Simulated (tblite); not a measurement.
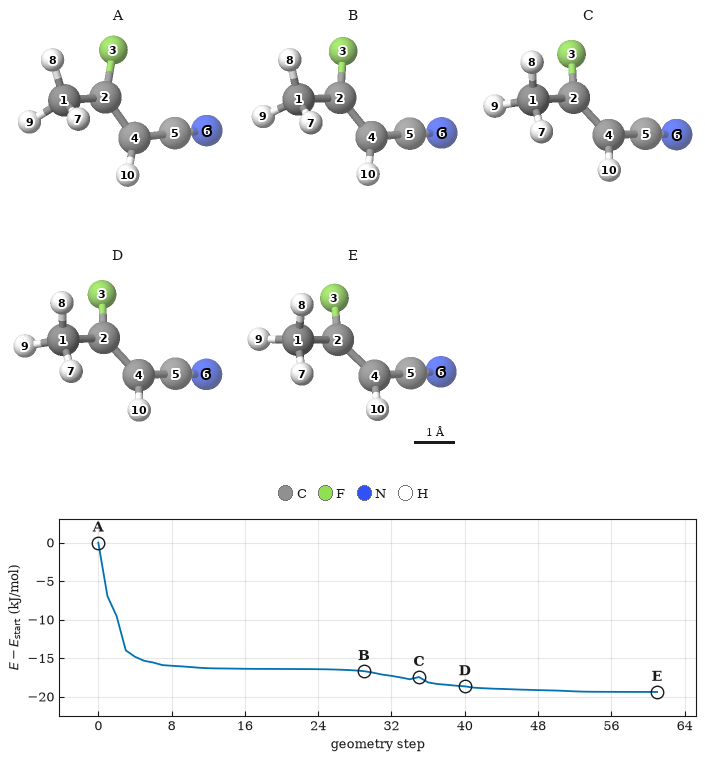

Frames of a relaxation of C$_{4}$H$_{4}$FN, marked on the history of the run. Style: ball-and-stick. Shown from a free direction.

Theory: GFN2-xTB geometry optimisation, gas phase in tblite. 

Describe the path.

H9 moves most after the best rigid fit: 0.60 Å. By element the largest moves are H 0.60 Å, F 0.49 Å, C 0.16 Å, N 0.04 Å. Among the contacts that change: C4–C5 1.461 → 1.407 Å, C1–H9 1.130 → 1.090 Å, C2–F3 1.377 → 1.344 Å, C1–H7 1.116 → 1.085 Å. Among the angles between lasting bonds that change: C1–C2–F3 117.7° → 113.1°, C5–C4–H10 120.7° → 116.2°, C1–C2–C4 123.0° → 127.0°. Among other motions, groups turn about C1–C2 by about 50°. The energy falls by 19.4 kJ/mol in 61 geometry steps. From step 0 to 29: F and H atoms move most (0.14 Å), energy −16.7 kJ/mol. From step 29 to 35: H7 moves most (0.30 Å), energy −0.76 kJ/mol. From step 35 to 40: H9 moves most (0.02 Å), energy −1.21 kJ/mol. From step 40 to 61: H9 moves most (0.17 Å), energy −0.73 kJ/mol.
